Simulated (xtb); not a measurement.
**Energy and gradient calculation of Zn₂S₂**

Zn₂S₂ ((ZnS)2 ring), multiplicity 3, computed with GFN0-xTB (xtb 6.7.1).

The geometry is that of the parent species in another charge or spin state. The geometry comes from this level: GFN2-xTB.

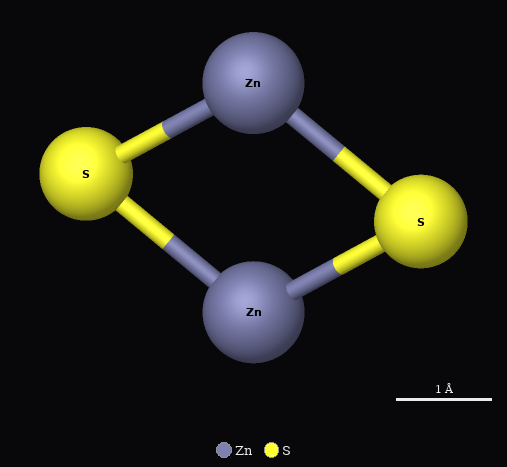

The structure as given in the input (ball-and-stick view, seen at a tilt). Sticks mark near contacts.

The input (start.xyz)
```
4

Zn     0.51566000     0.42048000    -1.15840000
S     -1.08791000     1.50280000     0.06066000
Zn    -0.51524000    -0.42042000     1.15864000
S      1.08749000    -1.50286000    -0.06091000
```

File detailed.inp
```
$chrg 0
$spin 2
$end
```

Run as:
```bash
xtb start.xyz --input detailed.inp --grad --gfn 0 --json | tee xtb.out
```

Log
```
* xtb version 6.7.1
   ID    Z sym.   atoms
    1   30 Zn     1, 3
    2   16 S      2, 4

           -------------------------------------------------
          |                Calculation Setup                |
           -------------------------------------------------

          program call               : xtb start.xyz --input detailed.inp --grad --gfn 0 --json
          coordinate file            : start.xyz
          omp threads                :                     1

           -------------------------------------------------
          |                 G F N 0 - x T B                 |
           -------------------------------------------------

      * Hamiltonian:
        H0-scaling (s, p, d)           2.000000    2.486800    2.270000
        zeta-weighting                 1.000000
      * Dispersion:
        s8                             2.850000
        a1                             0.800000
        a2                             4.600000
        s9                             0.000000
      * Repulsion:
        kExp                           1.500000
        rExp                           1.000000
      * Coulomb:
        alpha                          0.000000
        third order                    atomic
        anisotropic                    false
      * Polar bond correction:
        rad-shift                      0.053700
        strength                      -0.012900
        en-exp                         3.484700
        en-scale                       0.509700

          ...................................................
          :                      SETUP                      :
          :.................................................:
          :  # basis functions                  28          :
          :  # atomic orbitals                  26          :
          :  # shells                           10          :
          :  # electrons                        16          :
          :  electronic temp.          300.0000000     K    :
          :  accuracy                    1.0000000          :
          :  -> integral cutoff          0.2500000E+02      :
          :  -> integral neglect         0.1000000E-07      :
          ...................................................
  Checking positiv definite overlap ...  done.

         #    Occupation            Energy/Eh            Energy/eV
      -------------------------------------------------------------
         1        2.0000           -0.7453741             -20.2827
       ...           ...                  ...                  ...
         3        2.0000           -0.4608878             -12.5414
         4        2.0000           -0.4551435             -12.3851
         5        2.0000           -0.4341421             -11.8136
         6        2.0000           -0.4296180             -11.6905
         7        1.5122           -0.4095122             -11.1434
         8        1.4878           -0.4094198             -11.1409
         9        0.9919           -0.3037020              -8.2642 (HOMO)
        10        0.0081           -0.2945607              -8.0154 (LUMO)
        11                         -0.1093309              -2.9750
        12                         -0.0604309              -1.6444
        13                         -0.0436368              -1.1874
        14                         -0.0351702              -0.9570
       ...                                ...                  ...
        26                          2.6797854              72.9207
      -------------------------------------------------------------
                  HL-Gap            0.0091413 Eh            0.2487 eV
             Fermi-level            0.0000000 Eh            0.0000 eV

 EHT (total)                   0 d,  0 h,  0 min,  0.002 sec
 EHT setup                      ...        0 min,  0.000 sec (  3.233%)
 Coordination number            ...        0 min,  0.000 sec (  1.583%)
 EEQ model density              ...        0 min,  0.000 sec (  1.377%)
 D4 Dispersion                  ...        0 min,  0.000 sec (  5.101%)
 Integral evaluation            ...        0 min,  0.000 sec ( 28.324%)
 Cholesky factorization         ...        0 min,  0.000 sec (  1.723%)
 Zeroth order Hamiltonian       ...        0 min,  0.000 sec ( 14.565%)
 Gradient calculation           ...        0 min,  0.001 sec ( 36.978%)

         :::::::::::::::::::::::::::::::::::::::::::::::::::::
         ::                     SUMMARY                     ::
         :::::::::::::::::::::::::::::::::::::::::::::::::::::
         :: total energy              -8.101894693395 Eh    ::
         :: gradient norm              0.037009316848 Eh/a0 ::
         :: HOMO-LUMO gap              0.248746718363 eV    ::
         ::.................................................::
         :: H0 energy                 -8.068241894528 Eh    ::
         :: repulsion energy           0.010474423220 Eh    ::
         :: electrostat energy        -0.042911456418 Eh    ::
         :: -> Gsolv                   0.000000000000 Eh    ::
         ::    -> Gsasa                0.000000000000 Eh    ::
         ::    -> Gshift               0.000000000000 Eh    ::
         :: dispersion energy         -0.001215765668 Eh    ::
         :: short-range corr.          0.000000000000 Eh    ::
         :: add. restraining           0.000000000000 Eh    ::
         :: total charge               0.000000000000 e     ::
         :::::::::::::::::::::::::::::::::::::::::::::::::::::

           -------------------------------------------------
          |                Property Printout                |
           -------------------------------------------------

    * Orbital Energies and Occupations

         #    Occupation            Energy/Eh            Energy/eV
      -------------------------------------------------------------
         1        2.0000           -0.7453741             -20.2827
         2        2.0000           -0.7422389             -20.1973
         3        2.0000           -0.4608878             -12.5414
         4        2.0000           -0.4551435             -12.3851
         5        2.0000           -0.4341421             -11.8136
         6        2.0000           -0.4296180             -11.6905
         7        1.5122           -0.4095122             -11.1434
         8        1.4878           -0.4094198             -11.1409
         9        0.9919           -0.3037020              -8.2642 (HOMO)
        10        0.0081           -0.2945607              -8.0154 (LUMO)
        11                         -0.1093309              -2.9750
        12                         -0.0604309              -1.6444
        13                         -0.0436368              -1.1874
        14                         -0.0351702              -0.9570
        15                         -0.0349954              -0.9523
        16                         -0.0331094              -0.9010
        17                         -0.0309786              -0.8430
        18                         -0.0267617              -0.7282
        19                         -0.0261801              -0.7124
        20                         -0.0219771              -0.5980
       ...                                ...                  ...
        26                          2.6797854              72.9207
      -------------------------------------------------------------
                  HL-Gap            0.0091413 Eh            0.2487 eV
             Fermi-level            0.0000000 Eh            0.0000 eV

     #   Z          covCN         q      C6AA      α(0)
     1  30 Zn       2.449    -0.165   121.989    21.679
     2  16 S        1.660     0.165   132.090    19.381
     3  30 Zn       2.449    -0.165   121.989    21.679
     4  16 S        1.661     0.165   132.089    19.380

 Mol. C6AA /au·bohr⁶  :       2020.857052
 Mol. C8AA /au·bohr⁸  :     126020.100112
 Mol. α(0) /au        :         82.119728

Wiberg/Mayer (AO) data.
largest (>0.10) Wiberg bond orders for each atom

 ---------------------------------------------------------------------------
     #   Z sym  total        # sym  WBO       # sym  WBO       # sym  WBO
 ---------------------------------------------------------------------------
     1  30 Zn   1.796 --     2 S    0.668     4 S    0.668     3 Zn   0.460
     2  16 S    1.501 --     1 Zn   0.668     3 Zn   0.668     4 S    0.165
     3  30 Zn   1.796 --     4 S    0.668     2 S    0.668     1 Zn   0.460
     4  16 S    1.502 --     3 Zn   0.668     1 Zn   0.668     2 S    0.165
 ---------------------------------------------------------------------------

Topologies differ in total number of bonds
Writing topology from bond orders to xtbtopo.mol

 dipole moment from electron density (au)
     X       Y       Z
   0.0020   0.0004  -0.0012  total (Debye):    0.006

           -------------------------------------------------
          | TOTAL ENERGY               -8.101894693395 Eh   |
          | GRADIENT NORM               0.037009316848 Eh/α |
          | HOMO-LUMO GAP               0.248746718363 eV   |
           -------------------------------------------------

------------------------------------------------------------------------
------------------------------------------------------------------------
 total:
 *  cpu-time:     0 d,  0 h,  0 min,  0.012 sec
 * ratio c/w:     1.000 speedup
 SCF:
 *  cpu-time:     0 d,  0 h,  0 min,  0.002 sec
 * ratio c/w:     0.999 speedup
```

Standard error
```
normal termination of xtb
```

Key numbers

| quantity | value |
| --- | --- |
| outcome | converged |
| electrons treated | 16 |
| total energy | −8.101895 hartree |
| dispersion energy | −0.001216 hartree |
| basis functions | 28 |
| largest force | 1.048 eV/Å |
| dipole moment | 0.01 D |
| hardware | 1 thread of Intel Xeon @ 2.50GHz (Skylake/Cascade Lake), 192 GiB of memory available, shared host |
| peak memory | 0.071 GiB |
